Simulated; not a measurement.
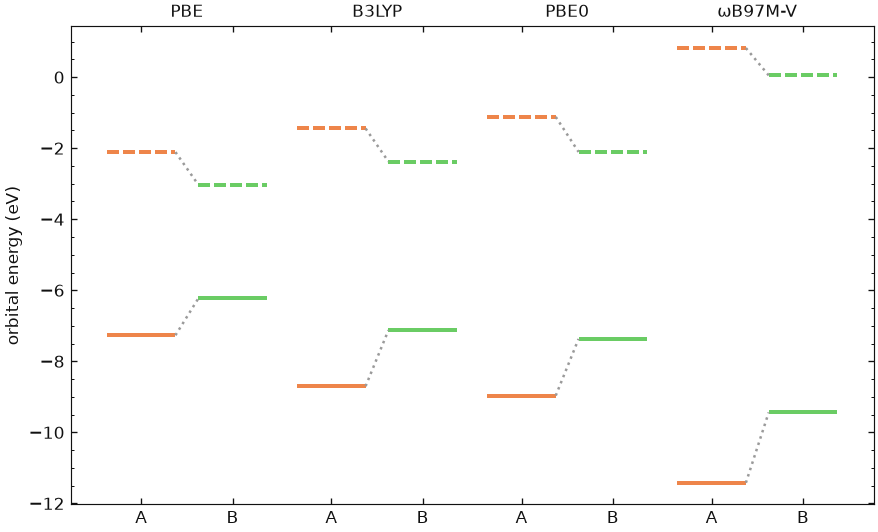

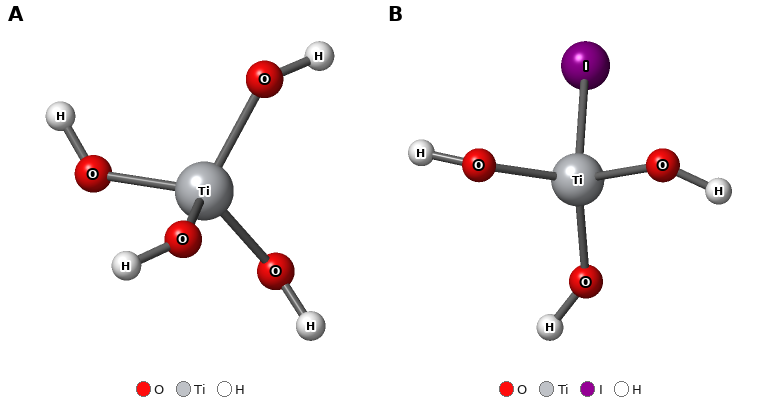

One change: A, TiH₄O₄ (SMILES [OH][Ti]([OH])([OH])[OH]), becomes B, TiH₃O₃I (SMILES [OH][Ti]([OH])([OH])[I]). OH on Ti is replaced by I. HOMO (solid) and LUMO (dashed) computed in def2-TZVPP at PBE0-D4/def2-TZVP geometries, both minima by their frequencies, gas phase. Empty levels above zero depend strongly on the basis.

**What does the change do to HOMO and LUMO?**

PBE: the HOMO rises by 1.04 eV, the LUMO falls by 0.92 eV, and the separation goes from 5.16 to 3.20 eV. B3LYP: the HOMO rises by 1.58 eV, the LUMO falls by 0.93 eV, and the separation goes from 7.26 to 4.75 eV. PBE0: the HOMO rises by 1.60 eV, the LUMO falls by 0.99 eV, and the separation goes from 7.85 to 5.26 eV. ωB97M-V: the HOMO rises by 1.98 eV, the LUMO falls by 0.77 eV, and the separation goes from 12.24 to 9.49 eV.

**Do the functionals agree on the effect?**

They agree on the direction for both levels; the HOMO shift lies between 1.04 and 1.98 eV and the LUMO shift between −0.99 and −0.77 eV, while the separations themselves differ by up to 7.1 eV between functionals.

Caveats: core potentials past krypton; spin-orbit coupling is left out, and with I it can shift these values.
